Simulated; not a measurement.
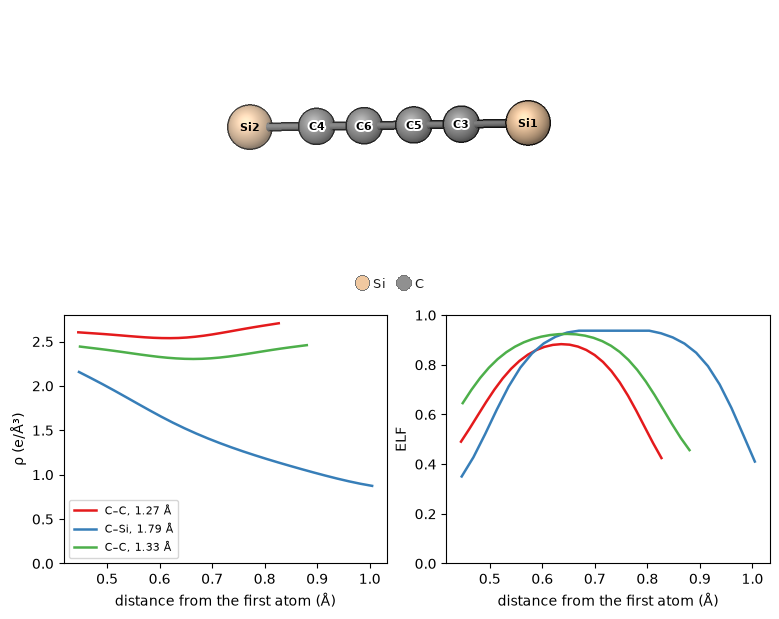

*C$_{4}$Si$_{2}$ (charge +1, doublet). Total electron density and electron localisation function along straight lines between neighbouring atoms. The curves leave out the atomic cores. The structure is drawn too.*

Geometry: PBE-D4/def2-SVP.

Method: UKS PBE0-D4/def2-TZVP.

The calculation's input:

```
crystal:
  periodic: [false, false, false]
  atoms:
    - {symbol: Si, position_ang: [0.460767, -0.594789, -3.645440]}
    - {symbol: Si, position_ang: [-0.466892, 0.588501, 3.645673]}
    - {symbol: C, position_ang: [0.242075, -0.307575, -1.896355]}
    - {symbol: C, position_ang: [-0.239905, 0.309828, 1.896265]}
    - {symbol: C, position_ang: [0.084584, -0.103992, -0.650660]}
    - {symbol: C, position_ang: [-0.080639, 0.108026, 0.650507]}
basis:
  gaussian: {orbitals: def2-TZVP, initial_orbitals: start.molden}
total_charge: 1
magnetization: {spin_polarized: true, initial_magnetization: 1}
hamiltonian: {xc: pbe0, dispersion: d4}
scf: {omitted_lower_state_checks: [starts]}
output: {orbitals: {seedname: orbitals}}
```

Command:

```sh
dft run in.yaml --threads 4 --pin off --events-out ev --progress --plain --max-ram 8704MiB
```

Compare the contacts.

Answer. C–C (1.27 Å): ρ is about 2.5 e/Å³ halfway; the ELF peaks at about 0.90 between the atoms; a short, multiple covalent bond.
C–Si (1.79 Å): the density is about 1 e/Å³ at the midpoint; the ELF peaks at about 0.95 between the atoms (a covalent bond).
C–C (1.33 Å): ρ is about 2.3 e/Å³ halfway; the ELF peaks at about 0.90 between the atoms; a short, multiple covalent bond.

Timing: a run of the PBE0-D4/def2-TZVP single point behind this (6 atoms in its input) needed 18 s on 4 threads of Arm Neoverse V2. The host was shared, and the program was a development build.
